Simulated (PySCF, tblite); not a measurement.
# C3H13GeN3: geometry, infrared bands and NMR shifts

Wanted: the infrared bands and NMR shifts of C3H13GeN3 (`CC[CH2][Ge]([NH2])([NH2])[NH2]`), by calculation.

The runs use tblite 0.8.0 and PySCF 2.14.0, with density-fitted response routines of our own; the level of theory stands in each step. All values are computed, except where a source is named. Atoms are numbered from 0 throughout.

### Step 1. The molecule as given

20 atoms, charge 0, multiplicity 1; geometry from: force field or distance geometry start.

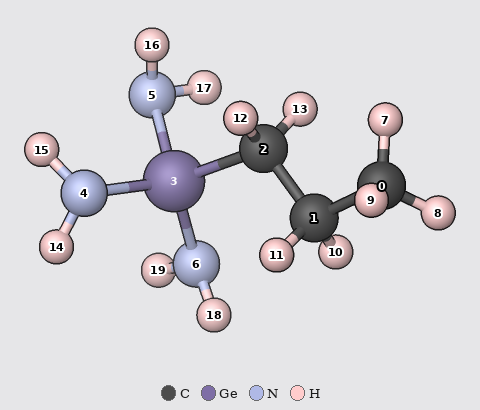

The starting geometry (carbon dark grey, germanium purple, nitrogen light blue, hydrogen pink), atoms numbered.

### Step 2. Relaxing the molecule with GFN2-xTB

The job: settings as JSON, then the geometry in Å.

```
{"job": {"kind": "relax", "xc": "GFN2-xTB", "basis": "xTB"}, "charge": 0, "multiplicity": 1}
C      2.927600    -0.108300    -0.366400
C      1.451600    -0.330800    -0.686700
C      0.665300     0.254900     0.458900
Ge    -1.264000     0.045700     0.185600
N     -1.888500    -1.453500     1.101800
N     -2.054100     1.512800     1.051700
N     -1.767000     0.156500    -1.574800
H      3.058400     0.621000     0.474300
H      3.476200     0.235500    -1.265800
H      3.384700    -1.056000    -0.049500
H      1.177600     0.082100    -1.666000
H      1.273900    -1.441000    -0.639800
H      0.941600    -0.235200     1.413400
H      0.861600     1.350300     0.469700
H     -2.420200    -2.120000     0.525200
H     -2.479300    -1.218400     1.933200
H     -1.579000     1.549000     2.010100
H     -1.654600     2.336200     0.551700
H     -1.352100    -0.541200    -2.202400
H     -2.764900     0.371200    -1.727400
```

Run with:

```
> OMP_NUM_THREADS=1 python probes_run.py task.json out
```

The driver reads the jobs from task.json and runs them one after another.

What it wrote:

```text
step      E/eV     max force
  0    -645.42339    1.751
  1    -645.63162    0.806
  2    -645.70723    0.573
  3    -645.74738    0.390
  4    -645.76768    0.315
  5    -645.77904    0.249
  6    -645.79262    0.261
  7    -645.80480    0.255
  8    -645.81848    0.308
  9    -645.82962    0.223
 10    -645.83867    0.220
 11    -645.84674    0.186
 12    -645.85490    0.235
 13    -645.86225    0.216
 14    -645.86822    0.146
 15    -645.87356    0.179
 16    -645.87945    0.204
 17    -645.88560    0.173
 18    -645.89059    0.150
 19    -645.89453    0.166
 20    -645.89897    0.191
 21    -645.90489    0.247
 22    -645.91065    0.200
 23    -645.91438    0.155
 24    -645.91682    0.151
 25    -645.91923    0.144
 26    -645.92219    0.141
 27    -645.92532    0.168
 28    -645.92830    0.176
 29    -645.93149    0.157
 30    -645.93546    0.191
 31    -645.94019    0.182
 32    -645.94440    0.153
 33    -645.94770    0.162
 34    -645.95153    0.156
 35    -645.95631    0.196
 36    -645.96135    0.182
 37    -645.96594    0.175
 38    -645.97039    0.175
 39    -645.97506    0.275
 40    -645.97944    0.375
 41    -645.98582    0.287
 42    -645.99107    0.105
 43    -645.99515    0.129
 44    -645.99890    0.144
 45    -646.00221    0.130
 46    -646.00439    0.122
 47    -646.00527    0.110
 48    -646.00681    0.083
 49    -646.00751    0.063
 50    -646.00824    0.050
 51    -646.00864    0.045
 52    -646.00916    0.043
 53    -646.00953    0.040
 54    -646.00993    0.032
 55    -646.01024    0.037
 56    -646.01057    0.050
 57    -646.01091    0.061
 58    -646.01130    0.061
 59    -646.01167    0.050
 60    -646.01199    0.039
 61    -646.01224    0.036
 62    -646.01246    0.036
 63    -646.01265    0.033
 64    -646.01279    0.028
 65    -646.01289    0.019
 66    -646.01297    0.018
 67    -646.01303    0.017
 68    -646.01311    0.024
 69    -646.01320    0.029
 70    -646.01333    0.038
 71    -646.01348    0.035
 72    -646.01364    0.027
 73    -646.01378    0.030
 74    -646.01393    0.035
 75    -646.01411    0.043
 76    -646.01431    0.036
 77    -646.01451    0.032
 78    -646.01470    0.032
 79    -646.01491    0.043
 80    -646.01512    0.045
 81    -646.01530    0.029
 82    -646.01542    0.023
 83    -646.01551    0.022
 84    -646.01562    0.033
 85    -646.01574    0.032
 86    -646.01585    0.019
 87    -646.01593    0.020
 88    -646.01602    0.028
 89    -646.01617    0.047
 90    -646.01645    0.071
 91    -646.01693    0.083
 92    -646.01782    0.070
 93    -646.01893    0.071
 94    -646.01932    0.180
 95    -646.02050    0.132
 96    -646.02162    0.087
 97    -646.02307    0.185
 98    -646.02403    0.110
 99    -646.02495    0.064
100    -646.02613    0.099
101    -646.02688    0.098
102    -646.02801    0.156
103    -646.02962    0.092
104    -646.03087    0.128
105    -646.03241    0.128
106    -646.03471    0.208
107    -646.03722    0.140
108    -646.03729    0.489
109    -646.04232    0.178
110    -646.04513    0.081
111    -646.04687    0.613
112    -646.05108    0.137
113    -646.05372    0.095
114    -646.04766    0.921
115    -646.05809    0.084
116    -646.06005    0.065
117    -646.05415    0.803
118    -646.06323    0.060
119    -646.06448    0.069
120    -646.06600    0.232
121    -646.06681    0.094
122    -646.06745    0.077
123    -646.06824    0.083
124    -646.06897    0.084
125    -646.06972    0.050
126    -646.07024    0.052
127    -646.07069    0.070
128    -646.07095    0.062
129    -646.07123    0.052
130    -646.07149    0.046
131    -646.07168    0.036
132    -646.07185    0.037
133    -646.07203    0.034
134    -646.07220    0.027
135    -646.07236    0.031
136    -646.07251    0.031
137    -646.07270    0.037
138    -646.07297    0.048
139    -646.07337    0.049
140    -646.07382    0.047
141    -646.07428    0.040
142    -646.07466    0.028
143    -646.07486    0.043
144    -646.07493    0.027
145    -646.07502    0.017
146    -646.07509    0.016
147    -646.07514    0.014
148    -646.07520    0.018
149    -646.07531    0.028
150    -646.07544    0.033
151    -646.07558    0.026
152    -646.07570    0.026
153    -646.07582    0.027
154    -646.07602    0.033
155    -646.07633    0.038
156    -646.07670    0.028
157    -646.07697    0.029
158    -646.07712    0.028
159    -646.07721    0.033
160    -646.07732    0.032
161    -646.07742    0.028
162    -646.07750    0.013
163    -646.07754    0.013
164    -646.07756    0.011
165    -646.07759    0.009
```

Along the way: (not every step is listed)

```
step  energy from step 0 (eV)  largest force (eV/Å)
   0                   0.0000                1.7515
   1                  -0.2082                0.8063
   2                  -0.2838                0.5728
   3                  -0.3240                0.3901
   4                  -0.3443                0.3153
   5                  -0.3556                0.2487
   6                  -0.3692                0.2605
   7                  -0.3814                0.2555
   8                  -0.3951                0.3080
  23                  -0.4910                0.1549
  38                  -0.5470                0.1749
  53                  -0.5861                0.0399
  68                  -0.5897                0.0242
  83                  -0.5921                0.0222
  98                  -0.6006                0.1098
 113                  -0.6303                0.0949
 128                  -0.6476                0.0624
 143                  -0.6515                0.0430
 158                  -0.6537                0.0277
 160                  -0.6539                0.0324
 161                  -0.6540                0.0284
 162                  -0.6541                0.0133
 163                  -0.6541                0.0129
 164                  -0.6542                0.0107
 165                  -0.6542                0.0095
```

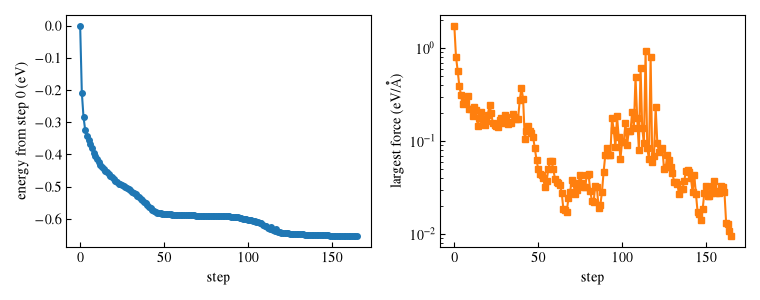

Energy and largest force along the relaxation.

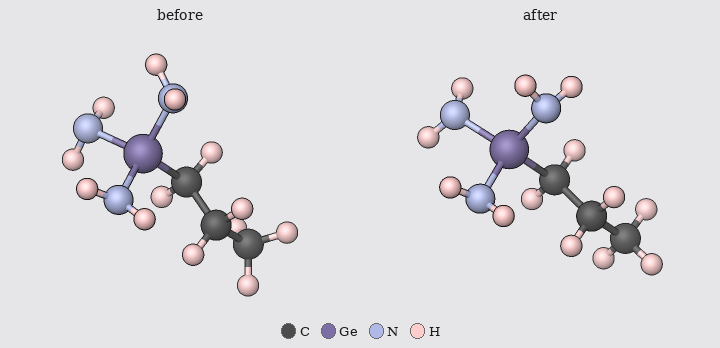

Before and after, at one scale.

Distances of close pairs at the start and the end, largest changes first:

```
  bond  before (Å)  after (Å)  change (Å)
N5–H16       1.070      1.011      -0.060
C2–Ge3       1.960      1.998      +0.038
N4–H15       1.047      1.009      -0.037
Ge3–N5       1.878      1.844      -0.034
C1–H11       1.125      1.092      -0.033
N5–H17       1.043      1.010      -0.033
 C0–H7       1.121      1.088      -0.032
Ge3–N4       1.865      1.842      -0.023
```

The final coordinates are the input of the step that follows.

### Step 3. Infrared spectrum with GFN2-xTB

The job: settings as JSON, then the geometry in Å.

```
{"job": {"kind": "ir", "xc": "GFN2-xTB", "basis": "xTB"}, "charge": 0, "multiplicity": 1}
C      3.001831    -0.290580    -0.357985
C      1.501406    -0.457171    -0.568370
C      0.704080     0.366524     0.432550
Ge    -1.272337     0.187077     0.203178
N     -1.759916    -1.527196     0.667212
N     -2.342217     1.382101     1.113399
N     -1.711696     0.526302    -1.537026
H      3.288873     0.752665    -0.476367
H      3.559254    -0.884254    -1.079355
H      3.286025    -0.610716     0.642962
H      1.238809    -0.141018    -1.579388
H      1.231158    -1.510430    -0.469321
H      0.976019     0.070615     1.447886
H      0.967937     1.419663     0.326015
H     -2.756806    -1.654790     0.775384
H     -1.314805    -1.897541     1.493994
H     -2.164574     1.458973     2.105480
H     -2.312636     2.314464     0.725863
H     -1.429440    -0.195639    -2.184740
H     -2.696112     0.701628    -1.684407
```

What it wrote:

```text
mode    cm-1     km/mol
  1      26.1      0.14
  2      75.4      0.19
  3      92.1      1.41
  4     128.9     31.58
  5     162.7      3.95
  6     173.4     14.11
  7     180.4      3.64
  8     198.1      7.13
  9     203.1      9.72
 10     216.9     53.44
 11     233.8      0.06
 12     239.1      9.85
 13     298.7      8.31
 14     512.6     69.68
 15     552.9    266.81
 16     563.3    223.39
 17     621.5     25.23
 18     642.7     78.87
 19     662.4    141.57
 20     670.5     26.66
 21     706.6     87.56
 22     757.4    105.05
 23     776.2     97.87
 24     809.0    114.20
 25     837.1      6.15
 26     946.2      1.44
 27    1002.6     16.09
 28    1074.9      7.37
 29    1113.4     18.82
 30    1222.9      1.18
 31    1224.9      0.15
 32    1279.0      1.08
 33    1341.6      3.58
 34    1414.3      0.55
 35    1466.8      0.02
 36    1491.4      6.93
 37    1498.9     43.61
 38    1504.5      1.45
 39    1505.9     17.16
 40    1507.4      1.61
 41    1508.5     25.57
 42    2947.5     39.57
 43    2967.2     21.96
 44    2971.8     71.03
 45    2983.8     29.08
 46    3022.0     63.35
 47    3026.1     56.42
 48    3031.6     39.48
 49    3425.1      0.18
 50    3425.9      1.70
 51    3426.9      0.71
 52    3452.1      4.42
 53    3455.3      1.63
 54    3457.9      6.28
```

The strongest bands and the atoms that carry them (share of the mass-weighted mode):

```
cm⁻¹  km/mol                                   atoms
 553   266.8              N5 48 %, N4 19 %, Ge3 15 %
 563   223.4                       N6 60 %, Ge3 10 %
 643    78.9             H15 29 %, H14 25 %, N4 22 %
 662   141.6                      H17 20 %, H16 17 %
 707    87.6             H13 23 %, H12 22 %, C2 12 %
 757   105.0  H17 22 %, H19 20 %, H18 17 %, H16 15 %
 776    97.9             H14 39 %, H15 33 %, N4 10 %
 809   114.2  H18 24 %, H16 23 %, H19 20 %, H17 16 %
```

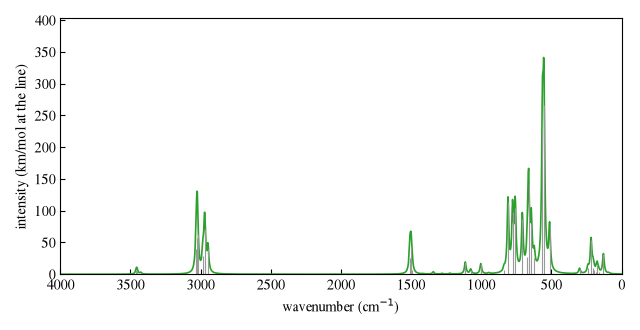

The infrared spectrum from these modes, unscaled. Lines are broadened to a width of 14 cm⁻¹ (Lorentzian).

### Step 4. Nuclear shieldings: PBE0/pcSseg-1

Same as in step 3 but for these lines:

```diff
@@ -1,2 +1,2 @@
-{"job": {"kind": "ir", "xc": "GFN2-xTB", "basis": "xTB"}, "charge": 0, "multiplicity": 1}
+{"job": {"kind": "nmr", "xc": "PBE0", "basis": "pcSseg-1"}, "charge": 0, "multiplicity": 1}
 C      3.001831    -0.290580    -0.357985
```

Level: GIAO PBE0/pcSseg-1 NMR shielding, non-relativistic, gas phase.

What it wrote:

```text
coarse grid: 70456 points
cycle   1  E = -2362.4455031640  dE = -2.101e-01  |g| = 1.115e+00  |ddm| = 3.959e+00
cycle   2  E = -2362.3459919695  dE =  9.951e-02  |g| = 1.303e+00  |ddm| = 1.458e+00
cycle   3  E = -2362.6029866473  dE = -2.570e-01  |g| = 1.019e-01  |ddm| = 9.078e-01
cycle   4  E = -2362.6047348713  dE = -1.748e-03  |g| = 4.204e-02  |ddm| = 1.015e-01
cycle   5  E = -2362.6051191228  dE = -3.843e-04  |g| = 8.163e-03  |ddm| = 3.934e-02
cycle   6  E = -2362.6051355511  dE = -1.643e-05  |g| = 1.527e-03  |ddm| = 9.562e-03
cycle   7  E = -2362.6051360764  dE = -5.253e-07  |g| = 4.783e-04  |ddm| = 1.641e-03
final grid: 149480 points
cycle   8  E = -2362.6051742887  dE = -2.147e-08  |g| = 6.397e-04  |ddm| = 2.057e-03
cycle   9  E = -2362.6051742087  dE =  8.003e-08  |g| = 8.843e-04  |ddm| = 1.130e-03
cycle  10  E = -2362.6051743767  dE = -1.680e-07  |g| = 7.440e-05  |ddm| = 6.909e-04
cycle  11  E = -2362.6051743779  dE = -1.178e-09  |g| = 5.363e-06  |ddm| = 5.700e-05
cycle  12  E = -2362.6051743779  dE =  9.095e-13  |g| = 1.954e-06  |ddm| = 7.786e-06
converged SCF energy = -2362.6051743779

GIAO shielding tensors (ppm)
atom      isotropic    diamagn.    paramagn.     s11        s22        s33       span
  0 C      165.682     245.516     -79.835    150.979    157.669    188.397     37.418
  1 C      165.477     248.728     -83.251    157.148    165.247    174.037     16.889
  2 C      159.386     256.205     -96.820    141.658    155.677    180.821     39.163
  3 Ge    1264.286    2756.792   -1492.506   1203.076   1273.999   1315.784    112.708
  4 N      243.526     319.395     -75.869    208.419    250.127    272.030     63.611
  5 N      246.645     321.905     -75.260    210.166    259.319    270.451     60.285
  6 N      252.468     319.050     -66.583    219.732    264.651    273.020     53.288
  7 H       30.773      29.208       1.564     26.636     29.012     36.670     10.035
  8 H       30.338      27.654       2.684     25.386     27.388     38.239     12.853
  9 H       30.816      29.312       1.504     26.652     29.143     36.653     10.001
 10 H       30.195      33.337      -3.142     23.529     32.470     34.587     11.058
 11 H       30.204      33.243      -3.038     23.743     32.176     34.695     10.952
 12 H       31.040      34.999      -3.959     26.520     31.021     35.580      9.061
 13 H       30.927      34.655      -3.729     25.985     30.964     35.831      9.845
 14 H       31.614      30.472       1.142     24.002     26.895     43.944     19.942
 15 H       31.641      33.499      -1.858     23.890     27.742     43.290     19.400
 16 H       31.914      32.686      -0.772     24.444     27.208     44.091     19.647
 17 H       31.678      32.605      -0.926     23.596     27.665     43.774     20.177
 18 H       31.747      33.128      -1.380     23.428     28.036     43.779     20.351
 19 H       31.530      30.528       1.001     23.633     27.345     43.612     19.978
```

Wall time 74 s (1 thread of Arm Neoverse N1, shared host); peak memory 1 GiB.

Shifts follow as δ = σ(reference) − σ, with reference shieldings (ppm) from runs at the same level and on the same kind of geometry: 1H TMS 31.72, 13C TMS 186.9, 15N NH3 267.7, 73Ge GeMe4 1331. The references are single molecules in the gas phase, so shifts against H2O, NH3, PH3, H3PO4 or CFCl3 are not on the usual liquid scales and can be off by tens of ppm. Atoms listed in one row are averaged.

```
                       atoms                          environment  σ (ppm)  δ (ppm)
                          C2                 sp3 CH2 bonded to Ge    159.4     27.5
                          C1                              sp3 CH2    165.5     21.4
                          C0                        methyl carbon    165.7     21.2
                    H10, H11               hydrogen on an sp3 CH2    30.20     1.52
                  H7, H8, H9          hydrogen on a methyl carbon    30.64     1.07
                    H12, H13  hydrogen on an sp3 CH2 bonded to Ge    30.98     0.73
H14, H15, H16, H17, H18, H19  hydrogen on a nitrogen bonded to Ge    31.69     0.03
                         Ge3           germanium bonded to C, 3 N     1264       67
                  N4, N5, N6           nitrogen bonded to Ge, 2 H    247.5     20.2
```

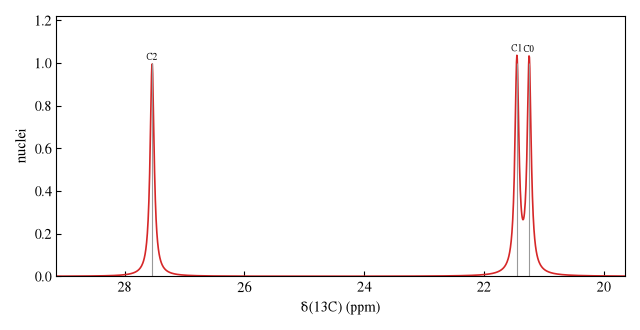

13C lines at the computed shifts, without couplings. Lines are broadened to a width of 0.08 ppm (Lorentzian).

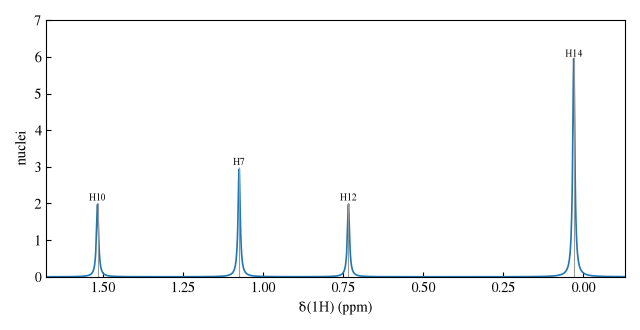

1H lines at the computed shifts, without couplings. Lines are broadened to a width of 0.01 ppm (Lorentzian).

The run also stored atomic charges by several schemes (e):

```
     atoms  Mulliken    IAO  Hirshfeld  ESP fit
        C0     -0.25  -0.41      -0.12    -0.49
        C1     -0.29  -0.24      -0.07     0.49
        C2     -0.53  -0.52      -0.15    -0.48
       Ge3      1.24   1.19       0.50     1.07
N4, N5, N6     -0.68  -0.82      -0.34    -1.08
```

Hirshfeld charges:

C0 -0.12; C1 -0.07; C2 -0.15; Ge3 0.50; N4 -0.34; N5 -0.34; N6 -0.34; H7 0.04; H8 0.04; H9 0.04; H10 0.04; H11 0.03; H12 0.03; H13 0.03; H14 0.10; H15 0.10; H16 0.10; H17 0.10; H18 0.10; H19 0.10

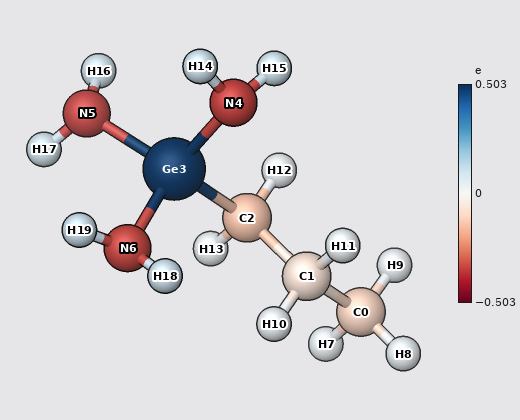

Hirshfeld charges, as colours on the atoms.

Mayer bond orders: C0–C1 1.06, C1–C2 1.02, C2–Ge3 0.89, Ge3–N4 0.92, Ge3–N5 0.91, Ge3–N6 0.94.

### Step 5. Outcome

| quantity | value |
| --- | --- |
| strongest single infrared mode (GFN2-xTB) | 553 cm⁻¹, 267 km/mol |
| zero-point energy (GFN2-xTB) | 104.4 kcal/mol |
| 13C shifts against TMS (PBE0/pcSseg-1) | 27.5, 21.4, 21.2 ppm |
| 1H shifts against TMS (PBE0/pcSseg-1, means over atoms taken as alike) | 1.52, 1.07, 0.73, 0.03 ppm |
| 73Ge shifts against GeMe4 (PBE0/pcSseg-1) | 67 ppm |
| 15N shifts against NH3 (PBE0/pcSseg-1, means over atoms taken as alike) | 20.2 ppm |

**Reading.** Relaxing lowered the energy by 0.654 eV in 165 steps; the close pair that moved most is N5–H16, from 1.070 to 1.011 Å. All 54 modes are real, so the xTB geometry is a minimum. The strongest single mode, at 553 cm⁻¹, is spread over several atoms, N5, N4, Ge3 among them. Unscaled tight-binding wavenumbers are off by several per cent, some by more. Its intensities can rank the bands wrongly. At PBE0/pcSseg-1: The widest tensor belongs to Ge3: span 113 ppm, with a paramagnetic part of -1493 ppm. Spin-orbit coupling is left out, which matters for shieldings and couplings at and beside the heavy atoms.
